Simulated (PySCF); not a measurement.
| atom | x (Å) | y (Å) | z (Å) |
| --- | --- | --- | --- |
| C | 2.6080 | -0.3725 | 0.2991 |
| C | 1.2488 | 0.0364 | -0.0426 |
| C | 0.0390 | -0.5621 | 0.4597 |
| F | -0.0353 | -1.5693 | 1.2836 |
| N | -1.0417 | 0.0304 | -0.0204 |
| Si | -2.8030 | -0.3656 | 0.2977 |
| C | -0.5809 | 1.0388 | -0.8572 |
| C | 0.7930 | 1.0590 | -0.8856 |
| H | 2.8722 | -0.0053 | 1.2989 |
| H | 3.3314 | 0.0330 | -0.4040 |
| H | 2.6902 | -1.4596 | 0.3630 |
| H | -3.3195 | 0.9587 | 0.6229 |
| H | -2.7161 | -1.3180 | 1.3930 |
| H | -3.2169 | -0.8958 | -0.9970 |
| H | -1.2817 | 1.6674 | -1.3718 |
| H | 1.4050 | 1.7334 | -1.4509 |

Geometry: GFN2-xTB.

These are results of PySCF 2.14.0, density-fitted response routines, UKS B3LYP, pcH-1 on C F H N Si, non-relativistic, mean-field spin-orbit, GIAO, not measurements.

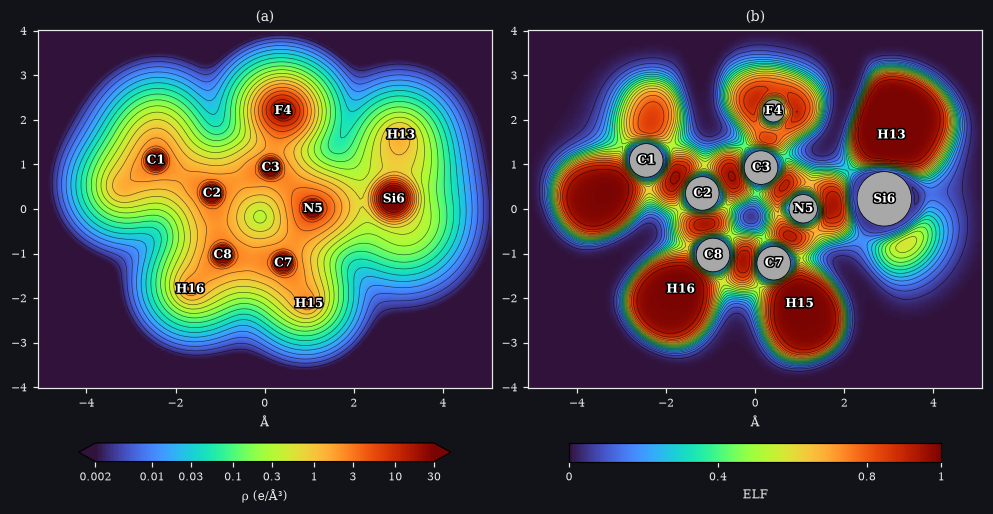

C5H8FNSi (SMILES CC1=C(F)N([SiH3])[CH][CH+]1) (charge +1, doublet). (a) total electron density; (b) ELF on the plane of atoms C8, C7 and H15. Grey discs cover the atomic cores in the ELF map.

> Describe what can be read from this map.

The plane passes through C, F, N, Si and H nuclei.
C–F (1.30 Å): ρ is about 2.5 e/Å³ halfway; the ELF peaks at about 0.85 between the atoms; a shared but strongly polarised pair.
C–N (1.32 Å): the density is about 2.5 e/Å³ at the midpoint; the ELF peaks at about 0.90 between the atoms; a covalent bond.
C–C (1.37 Å): ρ is about 2.2 e/Å³ halfway; the ELF peaks at about 0.95 between the atoms: a covalent bond.
Si–N (1.83 Å): the density is about 0.86 e/Å³ at the midpoint; the ELF peaks at about 0.95 between the atoms; a shared but strongly polarised pair.
C–H (1.07 Å): ρ at the midpoint is about 2.1 e/Å³; the ELF climbs to about 1 towards the hydrogen, as it does in any bond to H; a covalent bond by its length.
The ELF also peaks beside F4, away from the bonds: non-bonding electrons, paired or unpaired.

Run time: the PySCF run behind this (16 atoms in its input) took 1.8 min of wall time on one thread of Arm Neoverse V1, with a peak memory of 0.97 GiB. The host was shared with other jobs.
